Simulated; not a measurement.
# TaN/MgO/TiC, plane by plane

A film of MgO between TaN and TiC, with empty space beyond the electrodes. The picture shows the structure after relaxing the atoms with PBE.

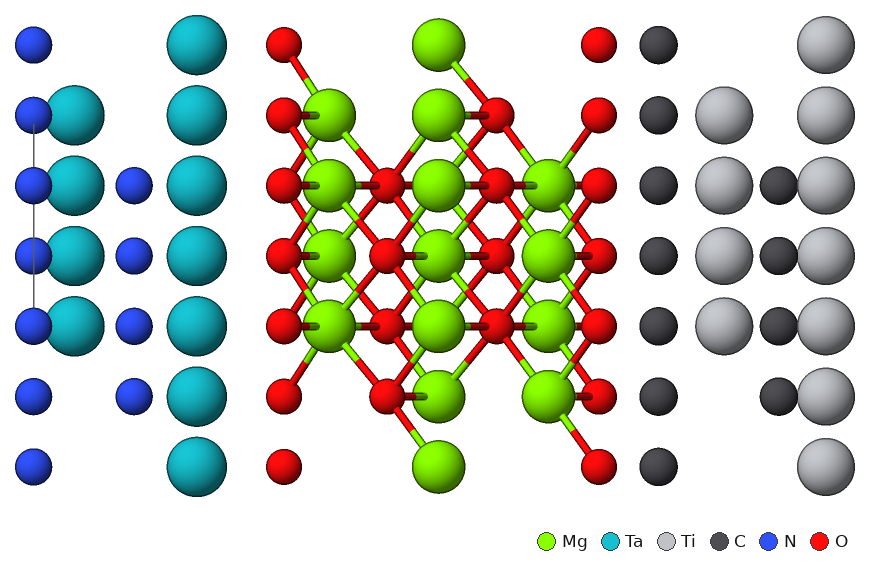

MgO has the rock-salt structure here. Left to right the picture shows four planes of TaN, seven planes that each hold Mg or O, and four planes of TiC. From its first to its last plane the MgO film measures 7.00 Å. Next to it the electrodes' nearest planes stand 1.94 Å away on the left and 1.33 Å on the right. To share one net in the plane, the materials are stretched (+) or compressed (−) along the interface: MgO by +4.0 % and TiC by +2.1 %.

| plane | atoms | distance to the next (Å) |
| --- | --- | --- |
| 1 | 1 N | 0.91 |
| 2 | 1 Ta | 1.33 |
| 3 | 1 N | 1.39 |
| 4 | 1 Ta | 1.94 |
| 5 | 1 O | 1.01 |
| 6 | 1 Mg | 1.29 |
| 7 | 1 O | 1.14 |
| 8 | 1 Mg | 1.29 |
| 9 | 1 O | 1.15 |
| 10 | 1 Mg | 1.12 |
| 11 | 1 O | 1.33 |
| 12 | 1 C | 1.46 |
| 13 | 1 Ti | 1.21 |
| 14 | 1 C | 1.05 |
| 15 | 1 Ti |  |

Cost of the run (relaxation of atoms, PBE, Mg3Ta2Ti2C2N2O4, 15 atoms, k-mesh 8×8×1, cutoff 420 eV): 39 s of wall time on 4 threads of Arm Neoverse V2, shared host.
